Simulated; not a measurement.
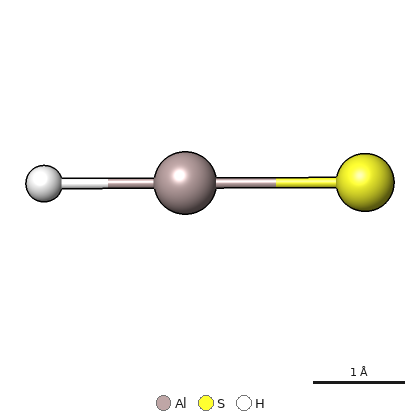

(Drawn from a calculation with the program.)

The picture shows a molecular structure as a ball-and-stick model. Every bond is drawn as one stick, whatever its order.

Give the formula.

AlHS, 3 atoms: 1 aluminium, 1 hydrogen and 1 sulfur.

Which point group does it belong to?

C∞v.

Timing: the PBE0-D4/def2-TZVP relaxation behind this (3 atoms in its input) took 2.7 s (wall time) on 2 threads (processor not recorded). The program was a development build.
